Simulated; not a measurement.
A series of calculations on BNH$_{3}$SO

Part 1: Relaxation

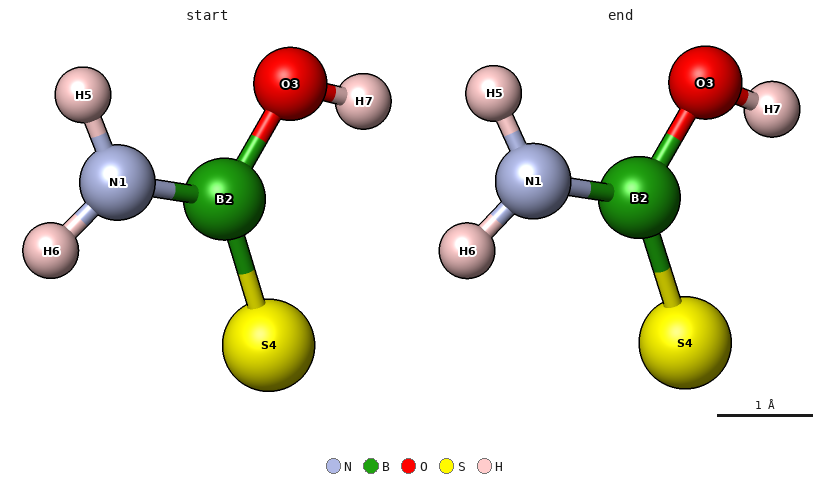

The structure of BNH3SO (charge −1) before (left) and after (right) a relaxation, at one scale.

Style: ball-and-stick. Shown at a tilt.

The run was meant to prepare an end point of a later path (torsion) calculation, from a guessed geometry; whether the relaxed structure still is that end point isn't judged here.

All numbers below come from an electronic-structure code, RKS PBE0-D4/def2-SVP. Set-up: no spin polarisation; force threshold 0.015 eV/Å; at most 40 steps.

Question: What changed between the two?

Answer: The largest move after the best rigid fit is that of H7, 0.10 Å. By element the largest moves are H 0.10 Å, N 0.07 Å, S 0.06 Å, O 0.04 Å, B 0.04 Å. Some distances before and after: B2–S4 1.745 → 1.774 Å, N1–B2 1.445 → 1.457 Å, N1–H5 1.007 → 1.015 Å, O3–H7 0.957 → 0.964 Å. Bond angles that change, for instance: B2–O3–H7 108.8° → 102.1°, B2–N1–H6 119.9° → 115.1°, B2–N1–H5 119.9° → 117.4°. After 7 geometry steps the energy has fallen by 4.68 kJ/mol. Largest force component: 0.76 eV/Å at the start, 0.0012 eV/Å at the end. The run took 26 s on 1 thread of Arm Neoverse V1 (shared host), peak memory 0.14 GiB.

Limits of the set-up: the basis has no diffuse functions, which an anion needs.

Part 2: Relaxation

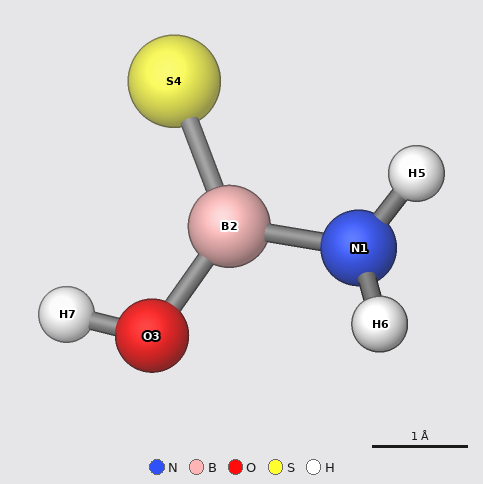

BNH3SO (charge −1), before the relaxation. The picture is a ball-and-stick view, seen at a tilt.

The run was meant to prepare an end point of a later path (torsion) calculation, from a guessed geometry; whether the relaxed structure still is that end point isn't judged here.

Computed with RKS PBE0-D4/def2-SVP.

Input
```yaml
crystal:
  periodic: [false, false, false]
  atoms:
    - { symbol: "N", position_ang: [-0.55317, 0.97513, 0.06796] }
    - { symbol: B, position_ang: [-0.03543, -0.37267, 0.00108] }
    - { symbol: O, position_ang: [-1.03799, -1.31845, -0.33022] }
    - { symbol: S, position_ang: [1.64051, -0.77813, 0.26785] }
    - { symbol: H, position_ang: [0.08014, 1.75763, 0.04527] }
    - { symbol: H, position_ang: [-1.45294, 1.1867, -0.32786] }
    - { symbol: H, position_ang: [-0.63032, -2.17971, -0.42192] }
total_charge: -1
basis:
  gaussian: { orbitals: def2-SVP }
hamiltonian:
  xc: pbe0
  dispersion: d4
relax:
  f_tol: 0.015
  max_steps: 40
output:
  orbitals: {}
```

Run as
```bash
dft run input.yaml --threads 1 --pin off --max-ram 2048MiB --backend cpu --events-out ev --progress --plain --runs-dir out
```

### Where does the relaxation end?

H7 moves most after the best rigid fit: 0.099 Å. Largest moves by element: H 0.099 Å, N 0.070 Å, S 0.064 Å, B 0.026 Å, O 0.025 Å. Among the contacts that change: B2–S4 1.745 → 1.774 Å, N1–B2 1.445 → 1.457 Å, O3–H7 0.957 → 0.964 Å. Bond angles that change, for instance: B2–O3–H7 108.8° → 102.2°, B2–N1–H5 119.9° → 115.2°, B2–N1–H6 119.9° → 117.4°. The energy falls by 0.052 eV in 5 accepted moves (6 points after the start). The largest force component goes from 0.8 to 0.0062 eV/Å. The line search rejected the trial step at point 5 of the run, counted from 0. Cost: 24 s on 1 thread of Arm Neoverse V1, on a shared host, peak memory 0.14 GiB.

The structure at the end:

```xyz
7

N    -0.5957    0.9821    0.1231
B    -0.0586   -0.3659   -0.0084
O    -1.0579   -1.3100   -0.3418
S     1.6389   -0.8259    0.2258
H     0.0873    1.7250    0.0640
H    -1.4451    1.1990   -0.3878
H    -0.5581   -2.1338   -0.3728
```

After the run, drawn alike:

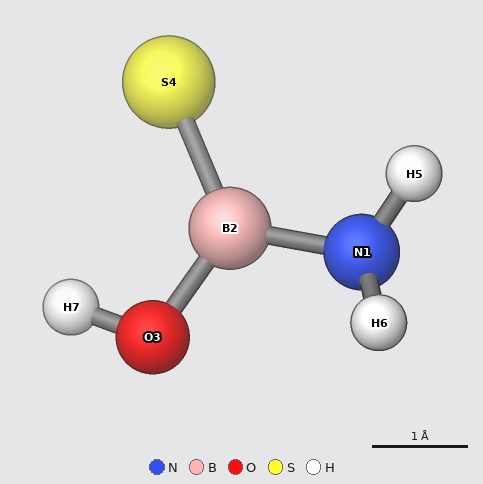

Limits of the set-up: the basis has no diffuse functions, which an anion needs.

Part 3: Path

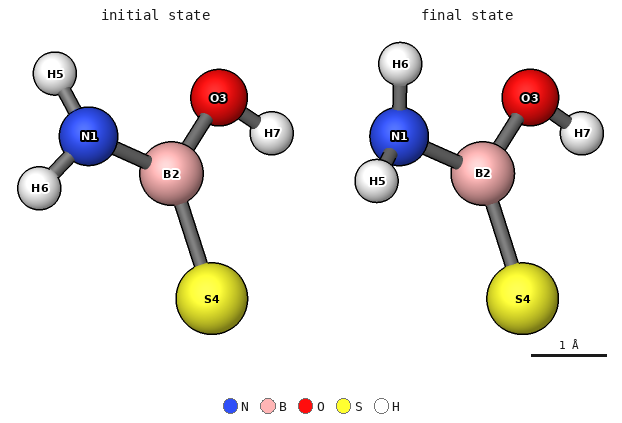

The two relaxed end points of a path for BNH$_{3}$SO (charge −1). The picture is a ball-and-stick view, seen at a tilt.

All numbers below come from an electronic-structure code, RKS PBE0-D4/def2-SVP.

Input
```yaml
crystal:
  periodic: [false, false, false]
  atoms:
    - { symbol: "N", position_ang: [-0.554655, 1.001354, 0.133077] }
    - { symbol: B, position_ang: [-0.028207, -0.353988, 0.035909] }
    - { symbol: O, position_ang: [1.355937, -0.413346, 0.320854] }
    - { symbol: S, position_ang: [-0.972638, -1.799059, -0.374004] }
    - { symbol: H, position_ang: [0.095644, 1.766517, -0.013013] }
    - { symbol: H, position_ang: [-1.436885, 1.154136, -0.336513] }
    - { symbol: H, position_ang: [1.540824, -1.355614, 0.23368] }
total_charge: -1
basis:
  gaussian: { orbitals: def2-SVP }
hamiltonian:
  xc: pbe0
  dispersion: d4
neb:
  order_check: false
  images: 9
  f_tol: 0.05
  max_iterations: 51
  initial_path: idpp
  final_atoms:
    - { symbol: "N", position_ang: [-0.45358351, 1.02876963, -0.2503446] }
    - { symbol: B, position_ang: [0.00497128, -0.34513762, -0.0923875] }
    - { symbol: O, position_ang: [1.3523933, -0.41403282, 0.33284407] }
    - { symbol: S, position_ang: [-0.96736438, -1.7974084, -0.39833887] }
    - { symbol: H, position_ang: [-1.45728644, 1.14893708, -0.25869507] }
    - { symbol: H, position_ang: [0.01488359, 1.74393716, 0.29608424] }
    - { symbol: H, position_ang: [1.50600616, -1.36506503, 0.37082773] }
```

Command:
```bash
dft run input.yaml --threads 1 --pin off --max-ram 2048MiB --backend cpu --events-out ev --progress --plain --runs-dir out
```

### What barrier does the band find between them, and by what path?

The two ends have the same energy, and the highest point, image 5, lies 8.7 kcal/mol above the start. The motion is a rotation about the N1–B2 bond by about 175°. No bond forms or breaks between the ends. Among the angles between lasting bonds that change up to the highest image: B2–N1–H5 117.4° → 104.2°, H5–N1–H6 112.2° → 100.5°. The band converged in 7 iterations, with a climbing image at the top. At the top, the vibrational analysis gives one imaginary mode (310i cm⁻¹), as a transition state must have.

Energies of the converged images:

```csv
image,path (Å),E (kcal/mol)
0,0.00,0.0
1,0.33,1.0
2,0.66,3.4
3,0.99,6.1
4,1.32,8.0
5,1.65,8.7
6,1.99,8.0
7,2.32,6.1
8,2.65,3.4
9,2.98,1.0
10,3.31,0.0
```

The geometry at the top of the path:

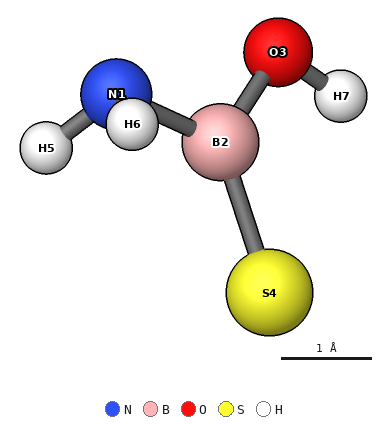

Limits of the set-up: the basis has no diffuse functions, which an anion needs.

The run took 3 min on 1 thread of Arm Neoverse V1 (shared host), peak memory 0.14 GiB.
